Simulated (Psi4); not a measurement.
# Run report: SiPH₅O₂, single-point calculation

The run: single-point calculation of SiPH₅O₂, SMILES O[SiH2]OP. Method and program: PBE/def2-SVPD, RKS (Psi4 1.11).

The geometry comes from this level: PBE0-D4/def2-TZVP.

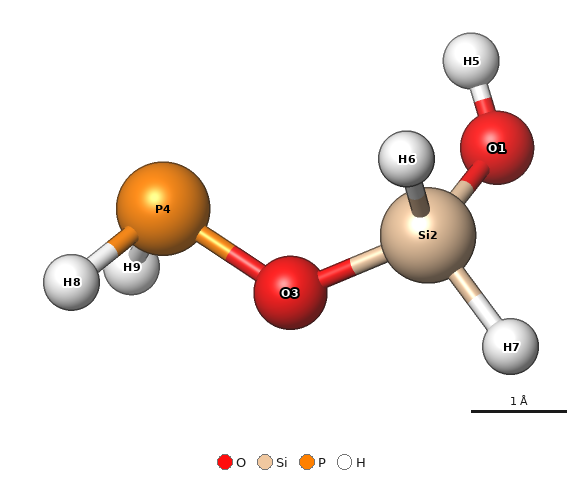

Fig. 1: The input geometry (ball-and-stick view, seen at a tilt; atoms are numbered from 1 in the order of the input).

Key numbers

| quantity | value |
| --- | --- |
| outcome | converged |
| total energy | −783.599531 hartree |
| basis functions | 134 |
| HOMO | −6.10 eV |
| LUMO | −1.29 eV |
| dipole moment | 1.14 D |
| hardware | 1 thread of Intel Xeon (Granite Rapids), 16 GiB of memory available, shared host |
| wall time | 8.4 s |
| peak memory | 0.94 GiB |

Input file (input.dat)
```
memory 1600 MB

molecule {
  0 1
  O     -0.307900     1.144300    -1.642900
  Si     0.817700     0.562000    -0.606400
  O      0.302400    -0.778100     0.201800
  P     -0.942200    -0.834900     1.277600
  H     -0.998700     1.706900    -1.290600
  H      1.170600     1.605300     0.391300
  H      1.964500     0.123500    -1.421100
  H     -0.305900    -1.590900     2.302600
  H     -1.612000    -1.984300     0.770600
  symmetry c1
}

set {
  basis    def2-SVPD
  scf_type df
  guess    sap
}

energy('pbe')
print_variables()
```

Launch command:
```bash
psi4 input.dat output.dat -n 1
```

Log
```
Psi4 1.11 release

   => Loading Basis Set <=

    Name: DEF2-SVPD
    Role: ORBITAL
    Keyword: BASIS

         ---------------------------------------------------------
                                   SCF
                              RKS Reference
                        1 Threads,   1525 MiB Core
         ---------------------------------------------------------

  ==> Geometry <==

    Molecular point group: c1
    Full point group: C1

    Geometry (in Angstrom), charge = 0, multiplicity = 1:

       Center              X                  Y                   Z               Mass
    ------------   -----------------  -----------------  -----------------  -----------------
         O           -0.243568566795     1.190353672458    -1.646184960174    15.994914619570
         SI           0.882031433205     0.608053672458    -0.609684960174    27.976926534650
         O            0.366731433205    -0.732046327542     0.198515039826    15.994914619570
         P           -0.877868566795    -0.788846327542     1.274315039826    30.973761998420
         H           -0.934368566795     1.752953672458    -1.293884960174     1.007825032230
         H            1.234931433205     1.651353672458     0.388015039826     1.007825032230
         H            2.028831433205     0.169553672458    -1.424384960174     1.007825032230
         H           -0.241568566795    -1.544846327542     2.299315039826     1.007825032230
         H           -1.547668566795    -1.938246327542     0.767315039826     1.007825032230

  Running in c1 symmetry.

  Rotational constants: A =      0.37122  B =      0.08085  C =      0.07130 [cm^-1]
  Rotational constants: A =  11128.77013  B =   2423.90214  C =   2137.53081 [MHz]
  Nuclear repulsion =  233.152845558399036

  Charge       = 0
  Multiplicity = 1
  Electrons    = 50
  Nalpha       = 25
  Nbeta        = 25

  ==> Algorithm <==

  SCF Algorithm Type is DF.
  DIIS enabled.
  MOM disabled.
  Fractional occupation disabled.
  Guess Type is SAP.
  Energy threshold   = 1.00e-06
  Density threshold  = 1.00e-06
  Integral threshold = 1.00e-12

  ==> Primary Basis <==

  Basis Set: DEF2-SVPD
    Blend: DEF2-SVPD
    Number of shells: 58
    Number of basis functions: 134
    Number of Cartesian functions: 142
    Spherical Harmonics?: true
    Max angular momentum: 2

  ==> DFT Potential <==

   => LibXC <=

    Version 7.1.2

   => Composite Functional: PBE <=

    PBE GGA Exchange-Correlation Functional

    Deriv               =              1
    GGA                 =           TRUE
    Meta                =          FALSE

    Exchange Hybrid     =          FALSE
    MP2 Hybrid          =          FALSE

   => Exchange Functionals <=

    1.0000     XC_GGA_X_PBE

   => Correlation Functionals <=

    1.0000     XC_GGA_C_PBE

   => LibXC Density Thresholds  <==

    XC_GGA_C_PBE:  1.00E-12
    XC_GGA_X_PBE:  1.00E-15

   => Molecular Quadrature <=

    Radial Scheme          =       TREUTLER
    Pruning Scheme         =           NONE
    Nuclear Scheme         =       TREUTLER

    Blocking Scheme        =         OCTREE
    BS radius alpha        =              1
    Pruning alpha          =              1
    Radial Points          =             75
    Spherical Points       =            302
    Total Points           =         195409
    Total Blocks           =           1509
    Max Points             =            256
    Max Functions          =            132
    Weights Tolerance      =       1.00E-15

   => Loading Basis Set <=

    Name: (DEF2-SVPD AUX)
    Role: JKFIT
    Keyword: DF_BASIS_SCF

  ==> Integral Setup <==

  DFHelper Memory: AOs need 0.071 GiB; user supplied 0.480 GiB.
  SCF_SUBTYPE=INCORE selected. In-core MEM_DF algorithm will be used.
  Using in-core AOs.

  ==> MemDFJK: Density-Fitted J/K Matrices <==

    J tasked:                   Yes
    K tasked:                    No
    wK tasked:                   No
    Memory [MiB]:               491
    Algorithm:                 Core
    Schwarz Cutoff:           1E-12
    Mask sparsity (%):       1.5148
    Fitting Condition:        1E-10

   => Auxiliary Basis Set <=

  Basis Set: (DEF2-SVPD AUX)
    Blend: DEF2-UNIVERSAL-JKFIT
    Number of shells: 156
    Number of basis functions: 500
    Number of Cartesian functions: 596
    Spherical Harmonics?: true
    Max angular momentum: 4

  Cached 100.0% of DFT collocation blocks in 0.638 [GiB].

  Minimum eigenvalue in the overlap matrix is 3.4258604224E-04.
  Reciprocal condition number of the overlap matrix is 4.1164453396E-05.
    Using symmetric orthogonalization.

  ==> Pre-Iterations <==

  ==> SAP guess <==

   => Molecular Quadrature <=

    Radial Scheme          =       TREUTLER
    Pruning Scheme         =           NONE
    Nuclear Scheme         =       TREUTLER

    Blocking Scheme        =         OCTREE
    BS radius alpha        =              1
    Pruning alpha          =              1
    Radial Points          =             75
    Spherical Points       =            302
    Total Points           =         195409
    Total Blocks           =           1509
    Max Points             =            256
    Max Functions          =            132
    Weights Tolerance      =       1.00E-15

   -------------------------------------------------------
    Irrep   Nso     Nmo     Nalpha   Nbeta   Ndocc  Nsocc
   -------------------------------------------------------
     A        134     134      25      25      25       0
   -------------------------------------------------------
    Total     134     134      25      25      25       0
   -------------------------------------------------------

  ==> Iterations <==

                           Total Energy        Delta E     RMS |[F,P]|

   @DF-RKS iter   1:  -782.58760145533654   -7.82588e+02   1.03669e-02 DIIS/ADIIS
   @DF-RKS iter   2:  -772.58115034274397    1.00065e+01   2.74189e-02 DIIS/ADIIS
   @DF-RKS iter   3:  -783.52007669315151   -1.09389e+01   3.06563e-03 DIIS/ADIIS
   @DF-RKS iter   4:  -783.46057363250645    5.95031e-02   4.31264e-03 DIIS/ADIIS
   @DF-RKS iter   5:  -783.59621228804701   -1.35639e-01   6.14306e-04 DIIS/ADIIS
   @DF-RKS iter   6:  -783.59839292255083   -2.18063e-03   3.60952e-04 DIIS/ADIIS
   @DF-RKS iter   7:  -783.59947059245269   -1.07767e-03   7.56160e-05 DIIS
   @DF-RKS iter   8:  -783.59952771678991   -5.71243e-05   1.58214e-05 DIIS
   @DF-RKS iter   9:  -783.59953051662910   -2.79984e-06   3.90903e-06 DIIS
   @DF-RKS iter  10:  -783.59953065905449   -1.42425e-07   9.64966e-07 DIIS
  Energy and wave function converged.

  ==> Post-Iterations <==

   Electrons on quadrature grid:
      Ntotal   =   49.9999815238 ; deviation = -1.848e-05

    Orbital Energies [Eh]
    ---------------------

    Doubly Occupied:

       1A    -76.341572     2A    -65.459222     3A    -18.781842
       4A    -18.779408     5A     -6.346987     6A     -5.101646
       7A     -4.572089     8A     -4.567618     9A     -4.563130
      10A     -3.518377    11A     -3.516559    12A     -3.514534
      13A     -0.934748    14A     -0.915341    15A     -0.596356
      16A     -0.517257    17A     -0.445905    18A     -0.406736
      19A     -0.389249    20A     -0.368136    21A     -0.335446
      22A     -0.310323    23A     -0.289314    24A     -0.274419
      25A     -0.224209

    Virtual:

      26A     -0.047386    27A     -0.021393    28A     -0.004272
      29A      0.007790    30A      0.025152    31A      0.034743
      32A      0.042537    33A      0.063305    34A      0.069017
      35A      0.088423    36A      0.098427    37A      0.119093
      38A      0.121083    39A      0.129700    40A      0.134517
      41A      0.143276    42A      0.150045    43A      0.163479
      44A      0.180314    45A      0.191903    46A      0.207888
      47A      0.215022    48A      0.225539    49A      0.230154
      50A      0.233068    51A      0.255367    52A      0.268251
      53A      0.275073    54A      0.283344    55A      0.287786
      56A      0.298369    57A      0.313841    58A      0.327236
      59A      0.335356    60A      0.358353    61A      0.366324
      62A      0.368291    63A      0.374619    64A      0.380933
      65A      0.397987    66A      0.408663    67A      0.419591
      68A      0.435343    69A      0.470609    70A      0.481551
      71A      0.500860    72A      0.508259    73A      0.524519
      74A      0.539820    75A      0.562099    76A      0.579919
      77A      0.594989    78A      0.600879    79A      0.623958
      80A      0.641965    81A      0.660295    82A      0.672884
      83A      0.698411    84A      0.740473    85A      0.764406
      86A      0.777223    87A      0.793351    88A      0.815344
      89A      0.827251    90A      0.864337    91A      0.889238
      92A      0.924022    93A      0.941826    94A      0.962671
      95A      0.978962    96A      1.022085    97A      1.037200
      98A      1.057571    99A      1.092278   100A      1.140329
     101A      1.161039   102A      1.247970   103A      1.301183
     104A      1.312917   105A      1.365059   106A      1.535440
     107A      1.560388   108A      1.576620   109A      1.607568
     110A      1.640419   111A      1.712383   112A      1.728414
     113A      1.747226   114A      1.764608   115A      1.790582
     116A      1.824333   117A      1.844271   118A      1.936690
     119A      1.973930   120A      2.052754   121A      2.136355
     122A      2.165752   123A      2.236265   124A      2.249847
     125A      2.741570   126A      2.753281   127A      2.775229
     128A      2.798412   129A      2.848284   130A      2.926847
     131A      3.005861   132A      3.047552   133A      3.133496
     134A      3.755408

    Final Occupation by Irrep:
              A
    DOCC [    25 ]
    NA   [    25 ]
    NB   [    25 ]

  @DF-RKS Final Energy:  -783.59953065905449

   => Energetics <=

    Nuclear Repulsion Energy =            233.1528455583990365
    One-Electron Energy =               -1546.8125432838917277
    Two-Electron Energy =                 592.8196819918422307
    DFT Exchange-Correlation Energy =     -62.7595149254040692
    Empirical Dispersion Energy =           0.0000000000000000
    VV10 Nonlocal Energy =                  0.0000000000000000
    Total Energy =                       -783.5995306590544942

Computation Completed

Properties will be evaluated at   0.000000,   0.000000,   0.000000 [a0]

Properties computed using the SCF density matrix

 Multipole Moments:

 ------------------------------------------------------------------------------------
     Multipole            Electronic (a.u.)      Nuclear  (a.u.)        Total (a.u.)
 ------------------------------------------------------------------------------------

 L = 1.  Multiply by 2.5417464519 to convert [e a0] to [Debye]
 Dipole X            :         -1.5654898            1.3339041           -0.2315857
 Dipole Y            :         -0.6372534            0.8263463            0.1890928
 Dipole Z            :          0.8392524           -0.5023799            0.3368725
 Magnitude           :                                                    0.4504121

 ------------------------------------------------------------------------------------

	total time  =          7 seconds =       0.12 minutes

  Variable Map:
  ----------------------------------------------------------------------------
  "CURRENT ENERGY"              =>    -783.599530659054
  "CURRENT REFERENCE ENERGY"    =>    -783.599530659054
  "DD SOLVATION ENERGY"         =>       0.000000000000
  "DFT FUNCTIONAL TOTAL ENERGY" =>    -783.599530659054
  "DFT TOTAL ENERGY"            =>    -783.599530659054
  "DFT VV10 ENERGY"             =>       0.000000000000
  "DFT XC ENERGY"               =>     -62.759514925404
  "GRID ELECTRONS ALPHA"        =>      24.999990761902
  "GRID ELECTRONS BETA"         =>      24.999990761902
  "GRID ELECTRONS TOTAL"        =>      49.999981523804
  "NUCLEAR REPULSION ENERGY"    =>     233.152845558399
  "ONE-ELECTRON ENERGY"         =>   -1546.812543283892
  "PCM POLARIZATION ENERGY"     =>       0.000000000000
  "PE ENERGY"                   =>       0.000000000000
  "SCF ITERATION ENERGY"        =>    -783.599530659054
  "SCF ITERATIONS"              =>      10.000000000000
  "SCF TOTAL ENERGY"            =>    -783.599530659054
  "TWO-ELECTRON ENERGY"         =>     592.819681991842
  "XC GRID RADIAL POINTS"       =>      75.000000000000
  "XC GRID SPHERICAL POINTS"    =>     302.000000000000
  "XC GRID TOTAL POINTS"        =>  195409.000000000000

  Array Variable Map:
  ----------------------------------------------------------------------------
  "CURRENT DIPOLE"              =>      -0.231585659909 ... 0.336872500567 1 by 3
  "SCF DIPOLE"                  =>      -0.231585659909 ... 0.336872500567 1 by 3
  "SCF TOTAL ENERGIES"          =>    -782.587601455337 ... -783.599530659054 1 by 10

    Psi4 run time: 0:00:07.29
```

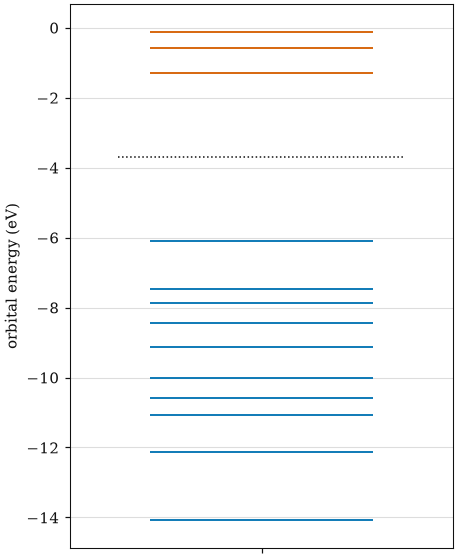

Fig. 2: Orbital energies near the frontier; the dotted line parts filled from empty levels, and levels within 0.02 eV of each other stand side by side. Highest filled −6.10 eV, lowest empty −1.29 eV, 4.81 eV apart.
